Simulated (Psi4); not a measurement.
# Field calculation, with input and output: BH₂O₂F

The run: field calculation of BH₂O₂F. Method and program: CEPA(0)/cc-pCVDZ, RHF, in an applied electric field (Psi4 1.11).

The geometry comes from this level: PBE0-D4/def2-TZVP.

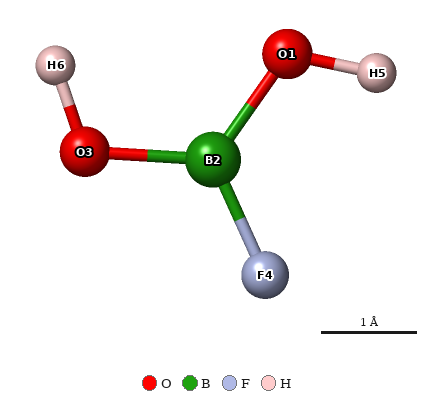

Figure 1. The input geometry (ball-and-stick view, seen on its broad side; atoms are numbered from 1 in the order of the input). Bond lengths as drawn: B–F 1.33 Å, B–O 1.35 to 1.36 Å and H–O 0.96 Å.

### Input (calc.inp)
```
memory 1600 mb

molecule mol {
  0 1
  O
  B 1 1.360437
  O 2 1.351734 1 121.59678
  F 2 1.332947 3 117.8858 1 -179.99406
  H 1 0.959798 2 113.11772 4 -0.00602
  H 3 0.959747 2 112.46533 4 -179.99764
  symmetry c1
  no_reorient
  no_com
}

set {
  basis          cc-pCVDZ
  freeze_core    true
  perturb_h      true
  perturb_with   dipole
  perturb_dipole [0.0, 0.0, 0.005]
}

energy("cepa(0)")
print_variables()
```

Machine: 1 thread of Intel Xeon @ 2.50GHz (Skylake/Cascade Lake), 160 GiB of memory available, shared host.

Launched with:
```bash
psi4 -n 1 calc.inp calc.out
```

### Output
```
Psi4 1.11 release

   => Loading Basis Set <=

    Name: CC-PCVDZ
    Role: ORBITAL
    Keyword: BASIS

         ---------------------------------------------------------
                                   SCF
                              RHF Reference
                        1 Threads,   1525 MiB Core
         ---------------------------------------------------------

  ==> Geometry <==

    Molecular point group: c1
    Full point group: C1

    Geometry (in Angstrom), charge = 0, multiplicity = 1:

       Center              X                  Y                   Z               Mass
    ------------   -----------------  -----------------  -----------------  -----------------
         O           -0.000035396456    -0.036653235635    -1.373287412265    15.994914619570
         B           -0.000035396456    -0.036653235635    -0.012850412265    11.009305360000
         O           -0.000035396456    -1.188001295006     0.695374448171    15.994914619570
         F            0.000086747160     1.111647025287     0.664020476942    18.998403162730
         H           -0.000034248704     0.846073094682    -1.750124812966     1.007825032230
         H           -0.000090813233    -1.965063996254     0.132091340607     1.007825032230

  Running in c1 symmetry.

  Rotational constants: A =      0.34146  B =      0.33240  C =      0.16844 [cm^-1]
  Rotational constants: A =  10236.73220  B =   9965.16159  C =   5049.56078 [MHz]
  Nuclear repulsion =  114.487875907545344

  Charge       = 0
  Multiplicity = 1
  Electrons    = 32
  Nalpha       = 16
  Nbeta        = 16

  ==> Algorithm <==

  SCF Algorithm Type is PK.
  DIIS enabled.
  MOM disabled.
  Fractional occupation disabled.
  Guess Type is SAD.
  Energy threshold   = 1.00e-08
  Density threshold  = 1.00e-08
  Integral threshold = 1.00e-12

  ==> Primary Basis <==

  Basis Set: CC-PCVDZ
    Blend: CC-PCVDZ
    Number of shells: 38
    Number of basis functions: 82
    Number of Cartesian functions: 86
    Spherical Harmonics?: true
    Max angular momentum: 2

  ==> Integral Setup <==

  Using in-core PK algorithm.
   Calculation information:
      Number of atoms:                   6
      Number of AO shells:              38
      Number of primitives:            106
      Number of atomic orbitals:        86
      Number of basis functions:        82

      Integral cutoff                 1.00e-12
      Number of threads:                 1

  Performing in-core PK
  Using 11583812 doubles for integral storage.
  We computed 246780 shell quartets total.
  Whereas there are 274911 unique shell quartets.

  ==> DiskJK: Disk-Based J/K Matrices <==

    J tasked:                  Yes
    K tasked:                  Yes
    wK tasked:                  No
    Memory [MiB]:             1144
    Schwarz Cutoff:          1E-12

  Perturbing V by 0.005000 mu(z).
  Minimum eigenvalue in the overlap matrix is 1.7444972292E-02.
  Reciprocal condition number of the overlap matrix is 4.2013527476E-03.
    Using symmetric orthogonalization.

  ==> Pre-Iterations <==

  SCF Guess: Superposition of Atomic Densities via on-the-fly atomic UHF (no occupation information).

   -------------------------
    Irrep   Nso     Nmo
   -------------------------
     A         82      82
   -------------------------
    Total      82      82
   -------------------------

  ==> Iterations <==

                        Total Energy        Delta E     RMS |[F,P]|

   @RHF iter SAD:  -274.10003170778083   -2.74100e+02   0.00000e+00
   @RHF iter   1:  -275.08682493703441   -9.86793e-01   7.17734e-03 DIIS/ADIIS
   @RHF iter   2:  -275.18066081911149   -9.38359e-02   4.16005e-03 DIIS/ADIIS
   @RHF iter   3:  -275.21627279958852   -3.56120e-02   3.71336e-04 DIIS/ADIIS
   @RHF iter   4:  -275.21692477932351   -6.51980e-04   8.81691e-05 DIIS
   @RHF iter   5:  -275.21695953345221   -3.47541e-05   3.05934e-05 DIIS
   @RHF iter   6:  -275.21696308140582   -3.54795e-06   9.88832e-06 DIIS
   @RHF iter   7:  -275.21696354280596   -4.61400e-07   2.02384e-06 DIIS
   @RHF iter   8:  -275.21696357416295   -3.13570e-08   5.27831e-07 DIIS
   @RHF iter   9:  -275.21696357601274   -1.84980e-09   1.10658e-07 DIIS
   @RHF iter  10:  -275.21696357610313   -9.03810e-11   3.42477e-08 DIIS
   @RHF iter  11:  -275.21696357610836   -5.22959e-12   1.36748e-08 DIIS
   @RHF iter  12:  -275.21696357610921   -8.52651e-13   2.20659e-09 DIIS
  Energy and wave function converged.

  ==> Post-Iterations <==

    Orbital Energies [Eh]
    ---------------------

    Doubly Occupied:

       1A    -26.297820     2A    -20.580426     3A    -20.576831
       4A     -7.709267     5A     -1.614677     6A     -1.394310
       7A     -1.361010     8A     -0.804639     9A     -0.757747
      10A     -0.737487    11A     -0.681898    12A     -0.651156
      13A     -0.579771    14A     -0.567931    15A     -0.564081
      16A     -0.511287

    Virtual:

      17A      0.181894    18A      0.219423    19A      0.229675
      20A      0.301730    21A      0.359276    22A      0.376068
      23A      0.447785    24A      0.646222    25A      0.661808
      26A      0.709257    27A      0.863552    28A      0.888017
      29A      1.007353    30A      1.025603    31A      1.064142
      32A      1.100563    33A      1.145246    34A      1.220457
      35A      1.301592    36A      1.332646    37A      1.366438
      38A      1.498542    39A      1.566389    40A      1.588639
      41A      1.622665    42A      1.648064    43A      1.672790
      44A      1.717889    45A      1.838743    46A      1.955234
      47A      2.092210    48A      2.116092    49A      2.436491
      50A      2.466665    51A      2.478188    52A      3.099889
      53A      3.171446    54A      3.241030    55A      3.314027
      56A      3.335535    57A      3.423123    58A      3.588877
      59A      3.641917    60A      3.977710    61A      4.013154
      62A      4.020092    63A      4.103326    64A      4.172195
      65A      4.412626    66A      4.475519    67A     13.950879
      68A     15.666147    69A     16.697571    70A     16.736904
      71A     34.527888    72A     34.545418    73A     39.185960
      74A     39.252291    75A     39.360537    76A     39.468926
      77A     39.825988    78A     39.837515    79A     43.250888
      80A     48.856825    81A     48.894863    82A     48.985249

    Final Occupation by Irrep:
              A
    DOCC [    16 ]
    NA   [    16 ]
    NB   [    16 ]

  @RHF Final Energy:  -275.21696357610921

   => Energetics <=

    Nuclear Repulsion Energy =            114.4878759075453445
    One-Electron Energy =                -608.6290020118781285
    Two-Electron Energy =                 218.9241625282235759
    Total Energy =                       -275.2169635761092081

Computation Completed

Properties will be evaluated at   0.000000,   0.000000,   0.000000 [a0]

Properties computed using the SCF density matrix

 Multipole Moments:

 ------------------------------------------------------------------------------------
     Multipole            Electronic (a.u.)      Nuclear  (a.u.)        Total (a.u.)
 ------------------------------------------------------------------------------------

 L = 1.  Multiply by 2.5417464519 to convert [e a0] to [Debye]
 Dipole X            :          0.0000401           -0.0001657           -0.0001256
 Dipole Y            :          1.9396657           -2.0686267           -0.1289610
 Dipole Z            :          1.2483676           -2.1342660           -0.8858984
 Magnitude           :                                                    0.8952357

 ------------------------------------------------------------------------------------

	total time  =          3 seconds =       0.05 minutes
 MINTS: Wrapper to libmints.

   Calculation information:
      Number of threads:                 1
      Number of atoms:                   6
      Number of AO shells:              38
      Number of SO shells:              38
      Number of primitives:            106
      Number of atomic orbitals:        86
      Number of basis functions:        82

      Number of irreps:                  1
      Integral cutoff                 1.00e-12
      Number of functions per irrep: [  82 ]

 OEINTS: Overlap, kinetic, potential, dipole, and quadrupole integrals
         stored in file 35.

      Computing two-electron integrals...done
      Computed 3886638 non-zero two-electron integrals.
        Stored in file 33.

        ==> Transform all two-electron integrals <==

	Presorting SO-basis two-electron integrals.
	Sorting File: SO Ints (nn|nn) nbuckets = 1
	Constructing frozen core operators
	Starting first half-transformation.
	Sorting half-transformed integrals.
	First half integral transformation complete.
	Starting second half-transformation.
	Two-electron integral transformation complete.

	total time  =          3 seconds =       0.05 minutes

        **********************************************************
        *                                                        *
        *                   CCSD Integral Sort                   *
        *                                                        *
        **********************************************************

        CC integral sort will use                    223.78 mb

        Number of (ab|cd) temporary files:                2
        Number of (ab|ci) temporary files:                3
        Starting temporary file number:                 270

        Initial sort........done.

        Sort (IJ|KL)........done.
        Sort (IJ|KA) 1/2....done.
        Sort (IJ|KA) 2/2....done.
        Sort (IA|JB)........done.
        Sort (IJ|AB)........done.
        Sort (IA|BC) 1/3....done.
        Sort (IA|BC) 2/3....done.
        Sort (IA|BC) 3/3....done.
        Sort (AB|CD) 1/2....done.
        Sort (AB|CD) 2/2....done.

	total time  =          1 seconds =       0.02 minutes

        *******************************************************
        *                                                     *
        *                       CEPA(0)                       *
        *        Coupled Electron Pair Approximation          *
        *                  (Linearized CCSD)                  *
        *                                                     *
        *                                                     *
        *******************************************************

  ==> Input parameters <==

        Freeze core orbitals?                 yes
        Use frozen natural orbitals?           no
        r_convergence:                  1.000e-07
        e_convergence:                  1.000e-06
        Number of DIIS vectors:                 8
        Number of frozen core orbitals:         4
        Number of active occupied orbitals:    12
        Number of active virtual orbitals:     66
        Number of frozen virtual orbitals:      0

  ==> Memory <==

        available memory =                           1525.88 mb
        minimum memory requirements for QCISD =        14.45 mb
        (T) algorithm:                                 10.51 mb (low-memory)
        memory requirements for QCISD(T) =             10.51 mb

  ==> Define tiling <==

        v(ab,cd) diagrams will be evaluated in   1 blocks.
        v(ab,ci) diagrams will be evaluated in   1 blocks over ov2.
        v(ab,ci) diagrams will be evaluated in   1 blocks over ov.

  Allocate cpu memory (    51.74 mb).....done.
  Initialize cpu memory..................done.

  Begin CEPA(0) iterations

   Iter  DIIS          Energy       d(Energy)          |d(T)|     time
      0   0 1   -0.6487962003   -0.6487962003    0.3362701282        0
      1   1 1   -0.6525762987   -0.0037800984    0.0630445962        1
      2   2 1   -0.6701888693   -0.0176125706    0.0240033783        0
      3   3 1   -0.6725881125   -0.0023992431    0.0122010042        0
      4   4 1   -0.6732865123   -0.0006983998    0.0033020810        1
      5   5 1   -0.6733408459   -0.0000543336    0.0014188391        0
      6   6 1   -0.6733507091   -0.0000098632    0.0004522998        0
      7   7 1   -0.6733516488   -0.0000009396    0.0001447726        1
      8   8 1   -0.6733517544   -0.0000001057    0.0000564752        0
      9   8 2   -0.6733517692   -0.0000000147    0.0000236302        0
     10   8 3   -0.6733517717   -0.0000000026    0.0000101498        1
     11   8 4   -0.6733517723   -0.0000000005    0.0000040686        0
     12   8 5   -0.6733517723   -0.0000000001    0.0000011918        0
     13   8 6   -0.6733517723   -0.0000000000    0.0000004978        1
     14   8 7   -0.6733517723   -0.0000000000    0.0000001938        0
     15   8 8   -0.6733517723   -0.0000000000    0.0000000869        0

  CEPA(0) iterations converged!

  CEPA(0) variational energy:      -0.673351772347
  CEPA(0) transition energy:       -0.673351774444

        OS SCS-MP2 correlation energy:          -0.566622967639
        SS SCS-MP2 correlation energy:          -0.058870131322
        SCS-MP2 correlation energy:             -0.625493098961
      * SCS-MP2 total energy:                 -275.842456675070

        OS MP2 correlation energy:              -0.472185806365
        SS MP2 correlation energy:              -0.176610393966
        MP2 correlation energy:                 -0.648796200331
      * MP2 total energy:                     -275.865759776441

        OS CEPA(0) correlation energy:          -0.515779101654
        SS CEPA(0) correlation energy:          -0.157572672790
        CEPA(0) correlation energy:             -0.673351772347
      * CEPA(0) total energy:                 -275.890315348456

  Total time for CEPA(0) iterations:       3.38 s (user)
                                        1.26 s (system)
                                           5 s (total)

  Time per iteration:                   0.23 s (user)
                                        0.08 s (system)
                                        0.33 s (total)

	total time  =          5 seconds =       0.08 minutes

  Variable Map:
  ----------------------------------------------------------------------------
  "CEPA(0) CORRELATION ENERGY"               =>      -0.673351772347
  "CEPA(0) DOUBLES ENERGY"                   =>      -0.673351774444
  "CEPA(0) OPPOSITE-SPIN CORRELATION ENERGY" =>      -0.515779101654
  "CEPA(0) SAME-SPIN CORRELATION ENERGY"     =>      -0.157572672790
  "CEPA(0) SINGLES ENERGY"                   =>       0.000000000000
  "CEPA(0) TOTAL ENERGY"                     =>    -275.890315348456
  "CURRENT CORRELATION ENERGY"               =>      -0.673351772347
  "CURRENT ENERGY"                           =>    -275.890315348456
  "CURRENT REFERENCE ENERGY"                 =>    -275.216963576109
  "DD SOLVATION ENERGY"                      =>       0.000000000000
  "HF KINETIC ENERGY"                        =>     275.093922823483
  "HF POTENTIAL ENERGY"                      =>    -550.310886399592
  "HF TOTAL ENERGY"                          =>    -275.216963576109
  "HF VIRIAL RATIO"                          =>       2.000447268160
  "LCCSD CORRELATION ENERGY"                 =>      -0.673351772347
  "LCCSD DOUBLES ENERGY"                     =>      -0.673351774444
  "LCCSD OPPOSITE-SPIN CORRELATION ENERGY"   =>      -0.515779101654
  "LCCSD SAME-SPIN CORRELATION ENERGY"       =>      -0.157572672790
  "LCCSD SINGLES ENERGY"                     =>       0.000000000000
  "LCCSD TOTAL ENERGY"                       =>    -275.890315348456
  "MP2 CORRELATION ENERGY"                   =>      -0.648796200331
  "MP2 DOUBLES ENERGY"                       =>      -0.648796200331
  "MP2 OPPOSITE-SPIN CORRELATION ENERGY"     =>      -0.472185806365
  "MP2 SAME-SPIN CORRELATION ENERGY"         =>      -0.176610393966
  "MP2 SINGLES ENERGY"                       =>       0.000000000000
  "MP2 TOTAL ENERGY"                         =>    -275.865759776441
  "NUCLEAR REPULSION ENERGY"                 =>     114.487875907545
  "ONE-ELECTRON ENERGY"                      =>    -608.629002011878
  "PCM POLARIZATION ENERGY"                  =>       0.000000000000
  "PE ENERGY"                                =>       0.000000000000
  "SCF ITERATION ENERGY"                     =>    -275.216963576109
  "SCF ITERATIONS"                           =>      12.000000000000
  "SCF TOTAL ENERGY"                         =>    -275.216963576109
  "TWO-ELECTRON ENERGY"                      =>     218.924162528224

  Array Variable Map:
  ----------------------------------------------------------------------------
  "CURRENT DIPOLE"                           =>      -0.000125583091 ... -0.885898411158 1 by 3
  "SCF DIPOLE"                               =>      -0.000125583091 ... -0.885898411158 1 by 3
  "SCF TOTAL ENERGIES"                       =>    -274.100031707781 ... -275.216963576109 1 by 13

    Psi4 run time: 0:00:14.22
```

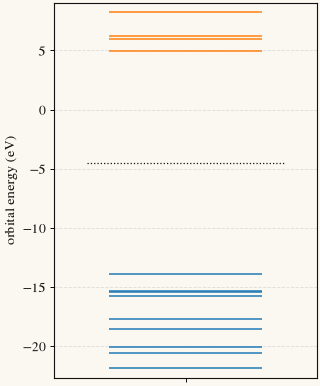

Figure 2. Orbital energies near the frontier (SCF reference); the dotted line parts filled from empty levels, and levels within 0.02 eV of each other stand side by side. Highest filled −13.91 eV, lowest empty 4.95 eV, 18.86 eV apart.

### Key numbers

```csv
quantity,value
outcome,converged
total energy,−275.890315 hartree
SCF energy,−275.216964 hartree
MP2 energy,−275.865760 hartree
correlation energy,−0.673352 hartree
basis functions,82
HOMO of the SCF reference,−13.91 eV
LUMO of the SCF reference,4.95 eV
wall time,16 s
peak memory,0.51 GiB
```
